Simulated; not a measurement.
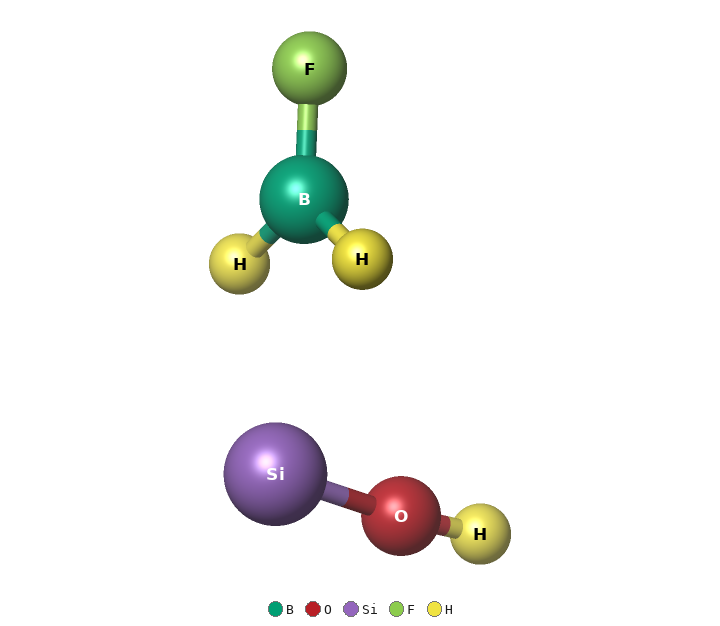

State: charge +1, singlet. Computed geometry: PBE0-D4/def2-TZVP optimisation. No frequency run is at hand to confirm it as a minimum. Properties computed with RKS B3LYP-D4/def2-TZVPP.

### Give the dispersion correction at this level.

−15.2 kJ/mol.

Run time: the B3LYP-D4/def2-TZVPP run behind this (7 atoms in its input) took 1.8 s of wall time on 2 threads of Arm Neoverse V2. The host was shared, and the program was a development build.
